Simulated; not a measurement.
## Run report: PbP₂, single-point calculation

- system: PbP₂ (I4/mcm, 6 atoms in the cell)
- method: DFT, PBE, plane waves, PAW, no spin polarisation

The structure was made by swapping elements on the sites of another compound; it need not be a known phase. Figures and captions count atoms from 1; the log counts them from 0 in places.

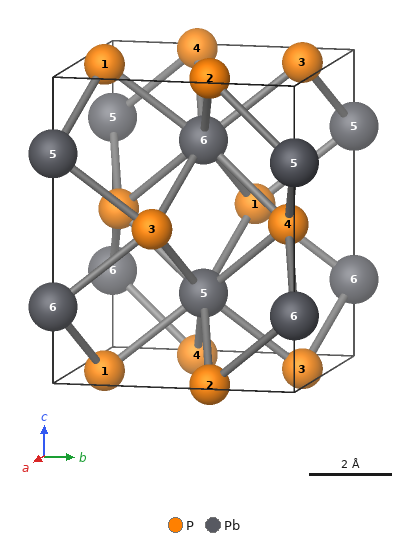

*The structure as given in the input (ball-and-stick view of the cell 2 times as large as that of the calculation, set on its symmetry axes, seen slightly off an axis; atoms are numbered from 1 in the order of the input).*

Near neighbours in the crystal (not all of them lie inside the picture): P has 1 P at 2.06 Å and 4 Pb at 3.08 Å; Pb has 8 P at 3.08 Å.

The input
```yaml
crystal:
  lattice:
    - [-3.0434718445, 3.0434718445, 3.7917143072]
    - [3.0434718445, -3.0434718445, 3.7917143072]
    - [3.0434718445, 3.0434718445, -3.7917143072]
  atoms:
    - { symbol: P, position: [0.1195720551, 0.6195720551, 0.7391441102] }
    - { symbol: P, position: [0.6195720551, 0.8804279449, 0.5] }
    - { symbol: P, position: [0.8804279449, 0.3804279449, 0.2608558898] }
    - { symbol: P, position: [0.3804279449, 0.1195720551, 0.5] }
    - { symbol: Pb, position: [0.75, 0.75, 0.0] }
    - { symbol: Pb, position: [0.25, 0.25, 0.0] }
basis:
  ecutwfc: 420
  ecutrho_ratio: 8
kpoints:
  mp_grid: { grid: [10, 10, 10] }
hamiltonian:
  xc: pbe
scf:
  occupations: { method: gaussian, width: 0.1 }
output:
  forces: true
  eigenvalues: true
  stress: true
```

Run on 1 thread of AMD EPYC (Zen 3), 192 GiB of memory available, shared host.

Run as:
```bash
dft run input.yaml --threads 1 --pin off --max-ram 2560MiB --backend cpu --events-out ev --progress --plain --runs-dir out
```

Output
```
Engine: dft, x86_64-unknown-linux-gnu
Pseudopotentials: kind: paw
Pseudopotential: P, paw, valence charge 5, recommended cutoff 420 eV (normal), P.paw
Pseudopotential: Pb, paw, valence charge 14, recommended cutoff 420 eV (normal), Pb.paw
Functional definition: PBE
  parameter kappa = 0.804
  parameter beta = 0.06672455060314922
  exchange = pbe_x(kappa = kappa, mu = beta*pi^2/3)
  correlation = pbe_c(beta = beta)
Crystal: 6 atoms, lattice volume = 140.486 Å³
Basis set: ecut = 420 eV, 2781 PW (Γ), exchange–correlation on 120×120×120 points (8 copies of the dense FFT grid, shifted against one another)
Bands: 30, of which v1, the nominal top of the filled ones, is band 24 counted from 1 (23 counted from 0)
Symmetry: 16 space group operations
Space group: I4/mcm (ITA 140), of the structure as read, at distance tolerance 5.2e-5 Å
k-points: 102 of 1000
Non-local potential: P, projectors of the file, l = 0: 2, l = 1: 2, l = 2: 2
Non-local potential: Pb, projectors of the file, l = 0: 2, l = 1: 2, l = 2: 2, l = 3: 2
PAW form: soft (Blöchl's): semilocal exchange-correlation on the pseudo side does not see the compensation charge
PAW one-centre angular grid: P, 110 points (default); XC on 64 Gauss nodes
PAW one-centre angular grid: Pb, 590 points (default); XC on 64 Gauss nodes
Initial density: superposition of atomic densities (neutral atoms: chi_scale 0, normalization atom), corrected by the library's trained network
Initial wavefunctions: pseudopotential atomic-orbital guess
Functional: x = pbe(κ = 0.804, μ = 0.2195149727645171), c = pbe(β = 0.06672455060314922)
SCF iter   1: F=—  HF=-26834.518656 eV  |F-HF|=—  |Δ(HF+E_count)|=         —  Δρ=2.08e-3  dr2=6.88e-3  ethr=1.77e-3  ⟨swp⟩=8.4  Hψ=16698  notcnv=0
preconditioner: auto → Kerker (q_TF=auto, 2.281 Å⁻¹)  [metal: Δε(μ)=0.028 eV  Ē_g=12.473 eV  σ=0.100 eV  W_gap=0.16  n_scr=26 (ndim 8)  ℏωp=21.7 eV  f_vac=0.000  D(μ)=1.81/eV (n_scr^D=12)]
SCF iter   2: F=—  HF=-26834.515949 eV  |F-HF|=—  |Δ(HF+E_count)|=   2.71e-3  Δρ=1.28e-3  dr2=3.48e-3  ethr=1.43e-5  ⟨swp⟩=2.8  Hψ=6537  notcnv=0  defer=6
SCF iter   3: F=—  HF=-26834.516076 eV  |F-HF|=—  |Δ(HF+E_count)|=   1.27e-4  Δρ=4.23e-4  dr2=2.80e-4  ethr=7.26e-6  ⟨swp⟩=2.8  Hψ=6123  notcnv=0  defer=6
SCF iter   4: F=—  HF=-26834.516002 eV  |F-HF|=—  |Δ(HF+E_count)|=   7.34e-5  Δρ=1.99e-4  dr2=6.85e-5  ethr=5.82e-7  ⟨swp⟩=2.7  Hψ=5384  notcnv=0  defer=6
SCF iter   5: F=—  HF=-26834.516067 eV  |F-HF|=—  |Δ(HF+E_count)|=   6.49e-5  Δρ=5.09e-5  dr2=5.21e-6  ethr=1.43e-7  ⟨swp⟩=2.0  Hψ=5479  notcnv=0  defer=6
SCF iter   6: F=—  HF=-26834.516067 eV  |F-HF|=—  |Δ(HF+E_count)|=   5.16e-7  Δρ=1.82e-5  dr2=7.69e-7  ethr=1.08e-8  ⟨swp⟩=2.5  Hψ=4685  notcnv=0  defer=6
SCF iter   7: F=-26834.516067 eV  HF=-26834.516067 eV  |F-HF|=1.55e-8  |Δ(HF+E_count)|=   2.16e-8  Δρ=3.65e-6  dr2=4.27e-8  ethr=2.08e-10  ⟨swp⟩=10.0  Hψ=18092  notcnv=0
SCF 1 converged in 7 iterations: F = -26834.516067 eV  dr2 = 4.27e-8
  greatest PAW one-centre occupation: 0.980 electrons in one spin orbital (limit 2), on the Pb atom at site 5 (counted from 0), in its partial waves of l = 2
```

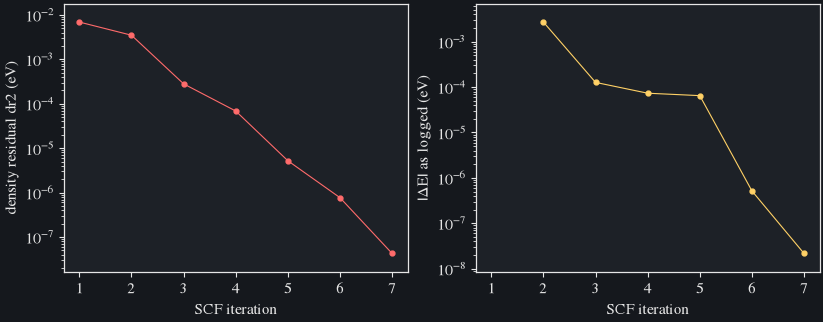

*Convergence of the self-consistent field: density residual dr2 and size of the energy change against the SCF iteration.*

The residual falls at every step.

```
SCF converged after 7 iterations
Free energy (F): -26834.516067 eV
Harris-Foulkes:  -26834.516067 eV  (|F-HF|=1.55e-8)
Internal energy: -26834.507061 eV  (E = F + TS)
E sigma→0 (E₀):  -26834.511564 eV
Entropy (-TS):   -0.009006 eV (-1.501 meV/atom)
Fermi energy:    8.184979 eV
--- Per-component energies (eV) ---
  E_band       = -92.619285
  E_kinetic    = 850.760071
  E_local      = -2584.278403  (includes V_loc(G=0)·N_el)
  E_nonlocal   = 836.445327
  E_hartree    = 1003.257120
  E_xc         = -683.703494
  E_vxc        = -502.990530  (∫ρ·V_xc dr)
  E_paw        = -23088.409948  (= ΣΔE_a)
  E_vpaw       = -699.075114  (= ΣTr[D̂ρ^β])
  E_aug_tail   = -0.000004  (compensation charges beyond the density's cutoff)
  E_ewald      = -3168.577731
  E_smearing   = -0.009006  (= −TS)
  E_closure    = 0.000000  (closes the sum)
  Σ components = -26834.516067   (vs F -26834.516067, Δ=0.00e0)
--- Forces (eV/Å), atoms counted from 1 ---
  atom   1  P     -0.00193397    -0.00193397     0.00000000
  atom   2  P      0.00193397    -0.00193397    -0.00000000
  atom   3  P      0.00193397     0.00193397     0.00000000
  atom   4  P     -0.00193397     0.00193397     0.00000000
  atom   5  Pb     0.00000000     0.00000000    -0.00000000
  atom   6  Pb     0.00000000     0.00000000     0.00000000
  max |Σ_I F_I| component: 1.30e-17 eV/Å
--- Stress (GPa, compression-positive) ---
        0.002393       0.000000       0.000000
        0.000000       0.002393      -0.000000
        0.000000      -0.000000      -0.004227
  P = ⅓ Tr σ = 0.0002 GPa (0.002 kbar)
--- Band table (eV; the first three rows and the last of 102) ---
  k-point 0: bands = ["-8.6622", "-8.6526", "-8.6526", "-8.6127", "-8.5897", "-8.5680", "-8.5646", "-8.5646", "-8.5397", "-8.5097", "-5.0131", "-3.1299", "0.4247", "0.6157", "0.6157", "0.9800", "4.2402", "4.7419", "4.7419", "5.0396", "5.2544", "5.6341", "5.6341", "5.8538", "7.2095", "10.2335", "12.2401", "12.2401", "12.3896", "13.2546"]
  k-point 1: bands = ["-8.6614", "-8.6544", "-8.6493", "-8.6095", "-8.5882", "-8.5695", "-8.5659", "-8.5644", "-8.5427", "-8.5106", "-4.9505", "-3.1673", "-0.0223", "0.5377", "0.8966", "1.0121", "4.2091", "4.3650", "4.7601", "5.0532", "5.7017", "5.8837", "5.9156", "6.2358", "7.0250", "9.7212", "11.7033", "12.5641", "12.7465", "12.8203"]
  k-point 2: bands = ["-8.6596", "-8.6587", "-8.6407", "-8.6010", "-8.5842", "-8.5735", "-8.5696", "-8.5641", "-8.5512", "-8.5124", "-4.7680", "-3.2590", "-0.6570", "0.3511", "0.7028", "1.5330", "4.2200", "4.2413", "4.2985", "5.7429", "6.1022", "6.5115", "6.5694", "6.5759", "7.0412", "8.8232", "11.2517", "11.7098", "12.2134", "13.2911"]
  k-point 101: bands = ["-8.6453", "-8.6220", "-8.6220", "-8.6156", "-8.5992", "-8.5772", "-8.5772", "-8.5608", "-8.5443", "-8.5327", "-4.1122", "-3.3761", "-0.5576", "-0.5568", "-0.1507", "-0.1507", "4.0992", "5.3554", "5.4425", "5.4425", "6.7489", "7.0907", "8.1257", "8.1257", "10.1848", "10.3493", "11.4408", "11.4408", "11.4645", "11.4645"]
```

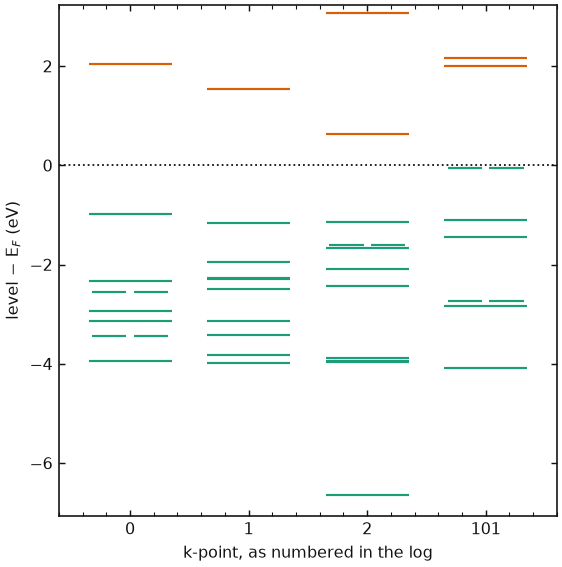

*Kohn–Sham levels near the Fermi level (dotted) at the few k-points that the log prints; levels within 0.02 eV of each other stand side by side.*

The system is metallic on the full mesh.

Summary

- outcome: converged
- space group (tolerance 0.01 Å): I4/mcm (140)
- electrons treated: 48
- free energy: −26834.5161 eV
- Fermi energy: 8.185 eV
- gap on the k-point mesh: none (metallic)
- pressure: 0.00 GPa
- largest force (length of the vector): 0.003 eV/Å
- wall time: 29 s
- peak memory: 0.76 GiB

Notes

Settings chosen away from the usual ones: basis.ecutrho_ratio set to 8. Spin–orbit coupling is left out, which matters for Pb.
